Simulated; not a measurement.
## puckered SnSe bilayer, AB: gap against displacement field D/eps0, fitted and tested on a withheld row

System: puckered SnSe bilayer, AB, 4 Sn and 4 Se in the cell. Cell as run: a = 4.392, b = 4.241, c = 47.263 Å, angles 90.0, 90.0, 90.0°, 8 atoms. From the study “The puckered SnSe bilayer (AB) between two gates”.

Method: plane-wave DFT, PBE-D3(BJ), built-in PAW; response to a displacement field between two gates. The program's warnings: xc potential rough in thin density. Spin-orbit coupling is left out, which matters for the bands of elements this heavy.

The smaller of the gaps on the path and on the k-mesh, counted as 0 under 0.03 eV.

Results; the value marked ? is withheld:

```csv
displacement field D/eps0 (V/nm),gap (eV)
0,0.8925
0.54285,?
1.0857,0.8909
2.1714,0.8861
4.3428,0.8638
```

Q: Fit the rows given and predict the gap at displacement field D/eps0 = 0.54285 V/nm.

**Law.** A field shifts band edges to first order where they sit on different layers and to second order through mixing, so the gap is fitted as a parabola in the field. In symbols, E_g = c0 + c1 D + c2 D², with gap in eV.

**Fit.** Least squares on 4 rows gives c0 = 0.892415, c1 = 6.1000e-4 and c2 = -0.0016562.

```csv
displacement field D/eps0 (V/nm),computed,fit,computed − fit
0,0.8925,0.89241,0.00009
1.0857,0.8909,0.89113,-0.00023
2.1714,0.8861,0.88593,0.00017
4.3428,0.8638,0.86383,-0.00003
```

The linear term is 6.1e-4 eV per V/nm and the quadratic one -0.00166 eV per (V/nm)².

**Prediction.** At displacement field D/eps0 = 0.54285 V/nm the law predicts 0.89226 eV. The computed value is 0.8921 eV, 0.00016 below the prediction (under 0.1 % of it). The row lies between fitted rows, so this is an interpolation.

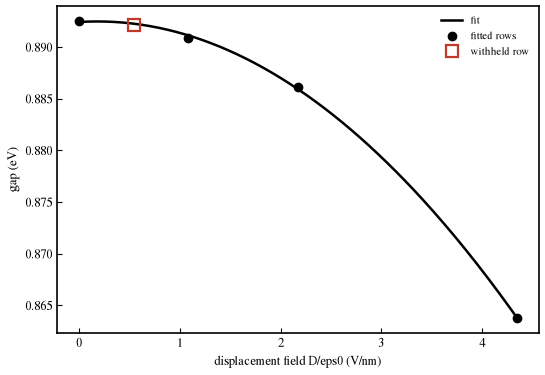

The rows, the fitted law and the withheld row.

Measured cost of this study's runs, whether or not they are used above (PBE-D3(BJ), SnSe, 8 atoms, k-mesh 16×18×1, cutoff 420 eV), all on 4 threads of Arm Neoverse N1, shared host:

| run | runs | wall time |
| --- | --- | --- |
| SCF, bands and DOS | 3 | 10 to 13 min each |
| SCF and bands | 2 | 12 min each |

[Logs are printed without paths, hosts, clocks, repeated set-up lines and the standing remarks that a program may print on its own settings, such as how far it seeks lower states.]

[Hosts, paths, dates, database ids (printed as entryN), source tags and the programs' standing remarks are cut or masked in the printed files.]

[Maps of the electrostatic potential energy from the program leave out the sawtooth potential of an applied field or a dipole correction, so their vacuum need not be flat; planar profiles and work functions include it.]
